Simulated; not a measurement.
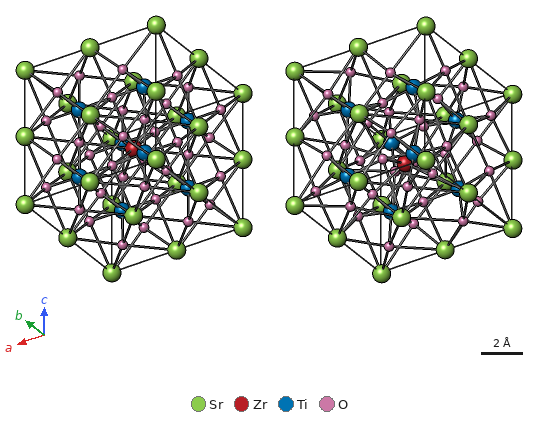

Two geometries of a defect cell of composition Sr$_{7}$ZrTi$_{8}$O$_{24}$ (cell charge −1), drawn at one scale. One is the start of a relaxation, the other its converged end. The picture is a ball-and-stick view of the cell of the calculation (origin shifted), seen from a free direction.

All numbers below come from an electronic-structure code, DFT, PBEsol, PAW, plane waves. Settings: plane-wave cutoff 420 eV; k-point mesh 1 × 1 × 1; mesh shifted by (0.25, 0.25, 0.25); collinear spin; atoms relaxed in a fixed cell; force threshold 0.03 eV/Å; at most 80 steps.

Question: Which one is relaxed?

Answer: The right one is the relaxed one. The atoms of the start lie slightly off their symmetric places, so part of the fall in energy undoes that. The largest move is that of the Zr atom, 0.77 Å along [0 −1 −3]. By element the largest moves are Zr 0.77 Å, O 0.60 Å, Sr 0.19 Å, Ti 0.09 Å. The lattice vectors keep their values. Near-neighbour distances that change, for instance: O–Zr 2.741 → 3.595 Å, O–Zr 2.769 → 3.584 Å, O–Sr 2.702 → 3.391 Å, O–Zr 2.723 → 3.409 Å. Bonds break, among them: O–Zr (2.74 → 3.59 Å). Among the angles between lasting bonds that change: Zr–O–Ti 89.3° → 125.8°, Zr–O–Ti 88.3° → 124.8°, Ti–O–Ti 179.7° → 145.4°. After 16 geometry steps the energy has fallen by 2.632 eV per cell of the calculation. The largest force component goes from 0.95 to 0.014 eV/Å.

Limits of the set-up: the periodic images lie only 7.8 Å apart, so the values are limited by the cell's size; the cell is charged, on a uniform background, and energies carry no finite-size correction.

Cost: the PBEsol relaxation behind this (40 atoms in its input) took 20 s on one NVIDIA GB200 GPU, with 8 threads of Arm Neoverse V2. Command: `dft run in.yaml --threads 8 --pin off --max-ram 118750MiB --runs-dir r --events-out ev --progress --plain --backend cuda --devices 0, --max-vram 170GiB`. The host was shared, and the program was a development build.
